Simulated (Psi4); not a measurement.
# PBE/def2-TZVP (ints tolerance 1e-12, sweep point 6) run of CH4O2 (methanediol)

Aim: the vertical ionisation energy of CH4O2 (methanediol) at PBE/def2-TZVP (ints tolerance 1e-12, sweep point 6), from 2 runs. 

The calculation is run with Psi4 1.11.

4 further runs of the same task are left out: 4 set aside as unsound or not needed.

## (1) Starting point

The species is CH4O2 (7 atoms), meant as a singlet with charge 0. As SMILES, `OCO`. The shape is that of a PBE0-D4/def2-TZVP optimisation. This is a higher conformer, about 15 kJ/mol above the lowest found by a separate search.

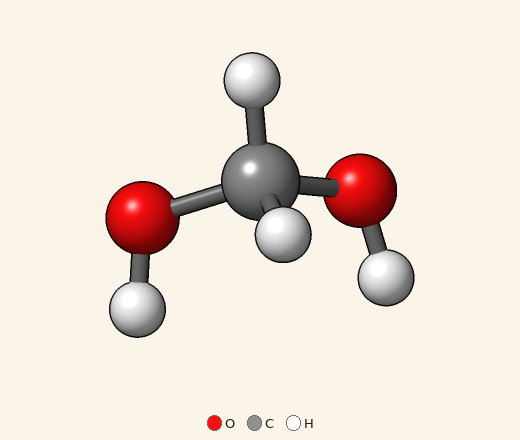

Viewed from a chosen angle; oxygen red, carbon grey, hydrogen white.

## (2) A single-point energy at PBE/def2-TZVP (ints tolerance 1e-12, sweep point 6)

calc.dat

```
memory 1600 mb

molecule {
  0 1
  O     -1.179670    -0.442480    -0.114040
  C     -0.056830     0.262760     0.326010
  O      1.123360    -0.484850     0.321120
  H     -1.170080    -0.494150    -1.073060
  H      0.069750     1.188620    -0.253590
  H     -0.249370     0.512030     1.369080
  H      1.462850    -0.541920    -0.575520
  symmetry c1
}

set basis def2-TZVP
set puream true
set scf_type direct
set dft_radial_points 99
set dft_spherical_points 590
set ints_tolerance 1e-12
set maxiter 60

result, w = energy("pbe", return_wfn=True)
print_variables()
```

The run is started by

```bash
$ psi4 -n 1 calc.dat calc.out
```

calc.out:

```text
[...]
  Running in c1 symmetry.
[...]
  Nuclear repulsion =   81.552904967024205
[...]
  Multiplicity = 1
[...]
  Nalpha       = 13
  Nbeta        = 13
[...]
    Number of basis functions: 117
[...]
   @DF-RKS iter   1:  -190.48081220485926   -7.97469e-02   7.92732e-03 DIIS/ADIIS
[...]
   @RKS iter  10:  -190.81657207044481   -2.67184e-07   5.47400e-07 DIIS
[...]
    Orbital Energies [Eh]
    ---------------------
    Doubly Occupied:
       1A    -18.756837     2A    -18.756834     3A     -9.972013
       4A     -0.979223     5A     -0.919409     6A     -0.618783
       7A     -0.486879     8A     -0.472995     9A     -0.413403
      10A     -0.328198    11A     -0.306281    12A     -0.252469
      13A     -0.247397
[...]
  @RKS Final Energy:  -190.81657207044481
   => Energetics <=
    Nuclear Repulsion Energy =             81.5529049670242046
    One-Electron Energy =                -422.6480932202235863
    Two-Electron Energy =                 174.1888098720917810
    DFT Exchange-Correlation Energy =     -23.9101936893372411
    Empirical Dispersion Energy =           0.0000000000000000
    VV10 Nonlocal Energy =                  0.0000000000000000
    Total Energy =                       -190.8165720704448063
[...]
 Multipole Moments:
 ------------------------------------------------------------------------------------
     Multipole            Electronic (a.u.)      Nuclear  (a.u.)        Total (a.u.)
 ------------------------------------------------------------------------------------
 L = 1.  Multiply by 2.5417464519 to convert [e a0] to [Debye]
 Dipole X            :         -0.0311625            0.2207780            0.1896155
 Dipole Y            :         -1.0552791            1.4804944            0.4252154
 Dipole Z            :          0.0618745           -1.0222805           -0.9604060
 Magnitude           :                                                    1.0673059
[...]
```

Wall time 25 s (1 thread of Intel Xeon at 2.70GHz, shared host); peak memory 0.83 GiB.

## (3) The doublet cation at the same level

job.inp

```
memory 1600 mb

molecule {
  1 2
  O     -1.179670    -0.442480    -0.114040
  C     -0.056830     0.262760     0.326010
  O      1.123360    -0.484850     0.321120
  H     -1.170080    -0.494150    -1.073060
  H      0.069750     1.188620    -0.253590
  H     -0.249370     0.512030     1.369080
  H      1.462850    -0.541920    -0.575520
  symmetry c1
}

set basis def2-TZVP
set reference uks
set puream true
set scf_type direct
set dft_radial_points 99
set dft_spherical_points 590
set ints_tolerance 1e-12
set maxiter 100

result, w = energy("pbe", return_wfn=True)
```

The run is started by

```bash
$ psi4 job.inp job.out -n 1
```

job.out:

```text
[...]
  Running in c1 symmetry.
[...]
  Nuclear repulsion =   81.552904967024205
[...]
  Multiplicity = 2
[...]
  Nalpha       = 13
  Nbeta        = 12
[...]
    Number of basis functions: 117
[...]
   @DF-UKS iter   1:  -190.28384447237340    1.17221e-01   5.14674e-03 ADIIS/DIIS
[...]
   @UKS iter  30:  -190.41951077579026   -7.10763e-08   1.58225e-07 DIIS
[...]
   @S^2 Observed:                7.526195695E-01
[...]
    Orbital Energies [Eh]
    ---------------------
    Alpha Occupied:
       1A    -19.097924     2A    -19.097820     3A    -10.275365
       4A     -1.301108     5A     -1.242873     6A     -0.922854
       7A     -0.793930     8A     -0.791114     9A     -0.709509
      10A     -0.654664    11A     -0.602945    12A     -0.586322
      13A     -0.565941
    Alpha Virtual:
      14A     -0.243123    15A     -0.197885    16A     -0.164982
      17A     -0.139955    18A     -0.115077    19A     -0.104473
      20A     -0.015398    21A     -0.005377    22A      0.015031
      23A      0.075128    24A      0.101795    25A      0.109444
[...]
  @UKS Final Energy:  -190.41951077579026
   => Energetics <=
    Nuclear Repulsion Energy =             81.5529049670242046
    One-Electron Energy =                -414.5951187831990978
    Two-Electron Energy =                 166.1640168271711104
    DFT Exchange-Correlation Energy =     -23.5413137867864464
    Empirical Dispersion Energy =           0.0000000000000000
    VV10 Nonlocal Energy =                  0.0000000000000000
    Total Energy =                       -190.4195107757902576
[...]
 Multipole Moments:
 ------------------------------------------------------------------------------------
     Multipole            Electronic (a.u.)      Nuclear  (a.u.)        Total (a.u.)
 ------------------------------------------------------------------------------------
 L = 1.  Multiply by 2.5417464519 to convert [e a0] to [Debye]
 Dipole X            :          0.0033325            0.2207780            0.2241105
 Dipole Y            :         -0.8650004            1.4804944            0.6154941
 Dipole Z            :         -0.1049721           -1.0222805           -1.1272526
 Magnitude           :                                                    1.3037473
[...]
```

Wall time 83 s (1 thread of Intel Xeon at 2.70GHz, shared host); peak memory 0.83 GiB.

## (4) Results

Level: PBE/def2-TZVP (ints tolerance 1e-12, sweep point 6).

```
                                          quantity          value
                       singlet CH4O2: total energy  -190.81657 Eh
                      singlet CH4O2: dipole moment         2.71 D
                        singlet CH4O2: HOMO energy       -6.73 eV
                        singlet CH4O2: LUMO energy       -0.30 eV
                      singlet CH4O2: HOMO–LUMO gap        6.43 eV
                      doublet cation: total energy  -190.41951 Eh
doublet cation: HOMO energy (highest over α and β)      -14.84 eV
 doublet cation: LUMO energy (lowest over α and β)      -14.78 eV
                              doublet cation: ⟨S²⟩          0.753
vertical ionisation energy (to the doublet cation)      10.805 eV
```

**Reading.** Removing an electron at fixed nuclei costs 10.80 eV (1042 kJ/mol). −ε(HOMO) before ionisation, 6.73 eV, is 4.07 eV below this ionisation energy.
